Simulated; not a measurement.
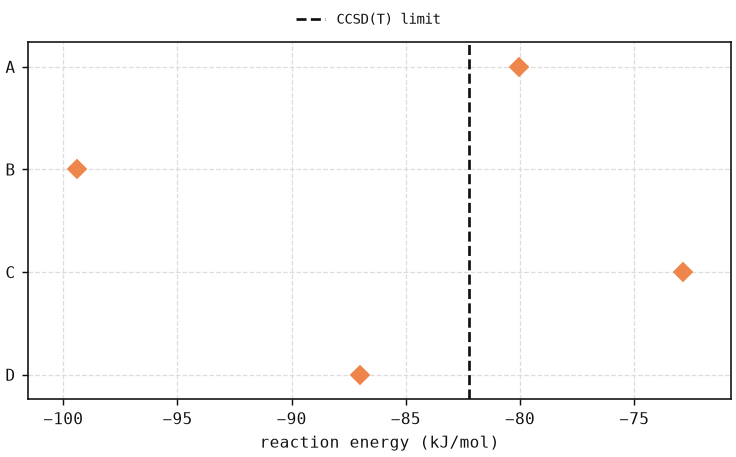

Electronic reaction energy of InH₂OCl ([OH][InH][Cl]) + HCl (Cl) → InHCl₂ ([Cl][InH][Cl]) + H₂O (O) (SMILES in brackets) at several levels (functionals in def2-TZVPP unless a basis is named), isolated molecules at PBE0-D4 triple-zeta geometries, minima by their frequencies, no zero-point or thermal terms. The line is frozen-core CCSD(T) at the basis limit (MP2 extrapolated from triple and quadruple zeta, plus CCSD(T) less MP2 in a smaller set). No dispersion term is added to BLYP and HSE06. Core potentials past Kr.

The letters stand for BLYP, CAM-B3LYP-D4, HF/def2-QZVPP and HSE06. Which is which?

A: CAM-B3LYP-D4 (−80.0 kJ/mol); B: HF/def2-QZVPP (−99.4 kJ/mol); C: BLYP (−72.9 kJ/mol); D: HSE06 (−87.0 kJ/mol).

Note: outer-core shells are correlated without core-valence functions, which makes the correlated values less sure; spin-orbit coupling is left out, and with In it can shift these values.
